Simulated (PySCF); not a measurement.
C2H8O3Si2

The calculation's input:

```
{"job": {"kind": "nmr", "xc": "PBE0", "basis": "pcSseg-1"}, "charge": 0, "multiplicity": 1}
C     -3.074975     0.460023     0.001780
C     -1.967937    -0.552575     0.101513
O     -2.126564    -1.733522     0.256829
O     -0.766073    -0.003003    -0.000221
Si     0.622145    -0.898522     0.074709
O      1.728184     0.253179    -0.100680
Si     3.250337     0.805370    -0.211436
H     -4.038546    -0.032064     0.091392
H     -2.956839     1.197926     0.791987
H     -3.003527     0.975441    -0.953346
H      0.679892    -1.810901    -1.055724
H      0.746782    -1.503026     1.390930
H      3.874718     0.151240    -1.359614
H      3.937391     0.453806     1.029661
H      3.090597     2.244616    -0.389070
```

Launched as:

```sh
OMP_NUM_THREADS=1 python probes_run.py task.json out
```

Geometry: GFN2-xTB.

All numbers below come from PBE0/pcSseg-1, SCF density, gas phase, non-relativistic in PySCF 2.14.0.

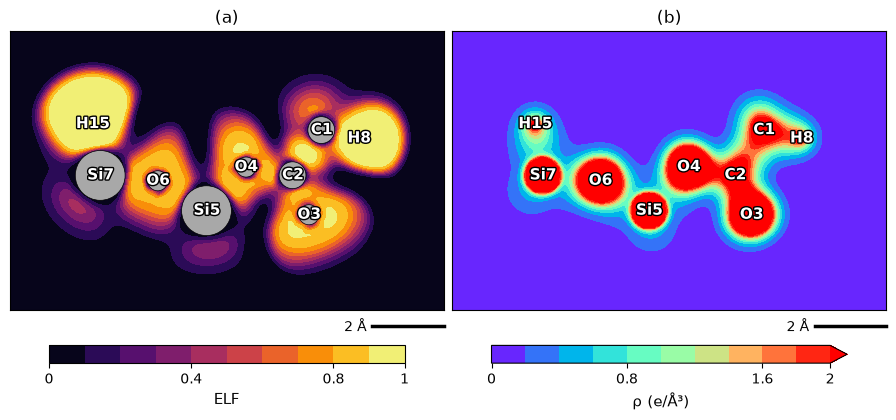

Figure 1. (a) electron localisation function; (b) total electron density on the plane of atoms C1, C2 and O4. Grey discs cover the atomic cores in the ELF map.

**Interpret the plot.**

- Atoms in the plane: C, O, Si and H.
- C–O (1.20 Å): the density is about 3.4 e/Å³ at the midpoint; the ELF peaks at about 0.85 between the atoms; a short, multiple covalent bond.
- C–C (1.50 Å): ρ at the midpoint is about 1.8 e/Å³; the ELF peaks at about 0.95 between the atoms, as expected for a shared electron pair.
- Si–O (1.61 Å): ρ is about 1.2 e/Å³ halfway; the ELF peaks at about 0.85 between the atoms: a short, strongly polar bond.
- C–H (1.09 Å): the density is about 2 e/Å³ at the midpoint; the ELF climbs to about 1 towards the hydrogen, as it does in any bond to H: an ordinary covalent bond to hydrogen.
- C–O (1.33 Å): the density is about 2.5 e/Å³ at the midpoint; the ELF peaks at about 0.85 between the atoms, as expected for a shared but strongly polarised pair.
- The ELF also peaks beside O3, O6 and O4, away from the bonds: lone-pair regions.

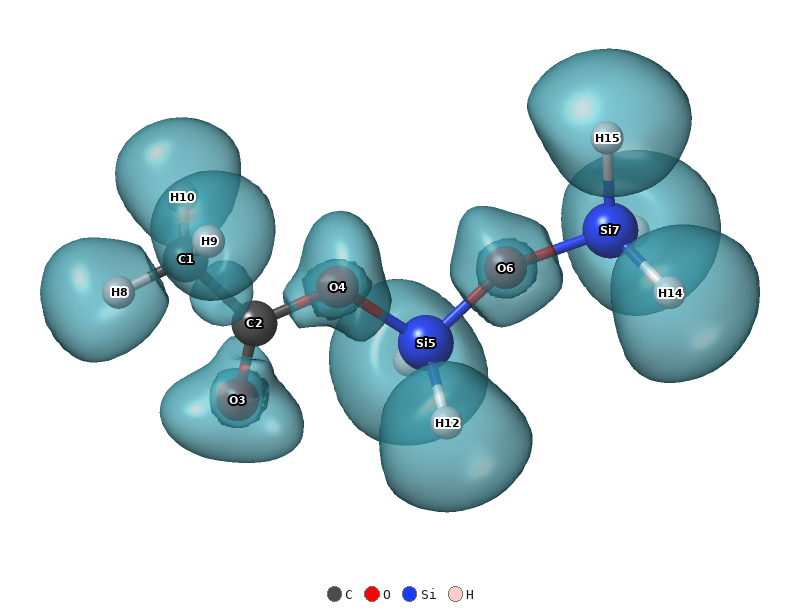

Figure 2. Isosurface of the ELF at 0.75 (cyan), seen at a tilt. Only the valence region is drawn (cores and ρ < 0.01 e/Å³ removed).

**What do the ELF domains correspond to?**

At this value the surface marks out one region between bonded C–C atoms (shared pairs), eight regions around hydrogen nuclei and three regions on O in which the atom's valence shell and bonds are merged.

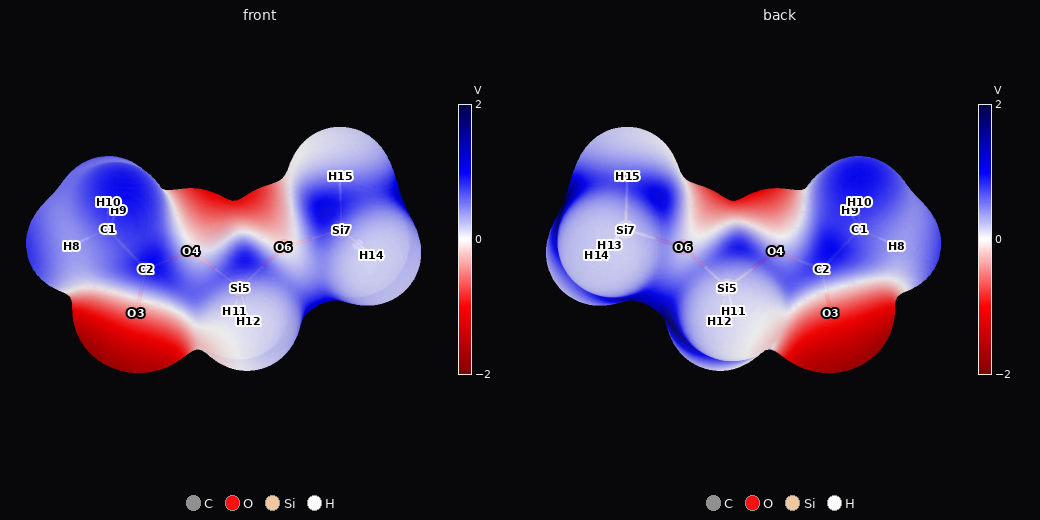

Figure 3. The electrostatic potential painted on the density surface at 0.002 e/bohr³, seen from the front and from behind; the colour scale runs from red (negative) to blue (positive).

**Describe the electrostatic potential map.**

The most negative region (about −1.7 V) lies over O3, the most positive (about +1.9 V) over Si5 and Si7. O3 is a likely acceptor of a hydrogen bond.

**What dipole moment does the calculation give?**

Its dipole moment is 2.05 D.

Run time: a run of the PBE0/pcSseg-1 NMR shielding calculation behind this (15 atoms in its input) took 40 s of wall time on one thread of Intel Xeon Platinum 8259CL, with a peak memory of 0.75 GiB. The host was shared with other jobs.
